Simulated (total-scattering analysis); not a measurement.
# Neighbours and bond angles in liquid Ni

Liquid Ni at 2140 K, in a periodic box of 450 atoms; classical molecular dynamics, ADP Ni potential (Mishin, Mehl and Papaconstantopoulos, Acta Mater. 53, 4029 (2005)). The density is 7.68 g/cm³. All curves are averages over 8.0 ps. How it was made: 450 atoms placed at random at 7.86 g/cm³, melted at 2330 K for 8 ps, cooled at 100 K/ps.

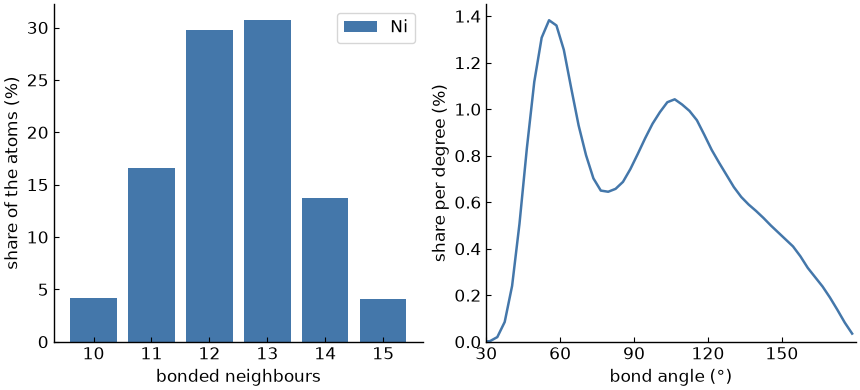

Two atoms count as bonded up to 3.38 Å for Ni–Ni, the first minimum of their pair function. Ni atoms have 12 or 13 neighbours about equally often (30 and 31 %; 12.45 on average). The angles between two bonds at an atom cluster around 56° and 106°. An angle near 60° belongs to three atoms that are all neighbours of one another, as in dense packings.

Unless a measurement is named, the values are calculated.

Measured cost: 15 s on 1 thread of Intel Xeon Platinum 8488C (Sapphire Rapids), shared host (LAMMPS, dynamics of 12516 steps in all, Ni, 450 atoms).
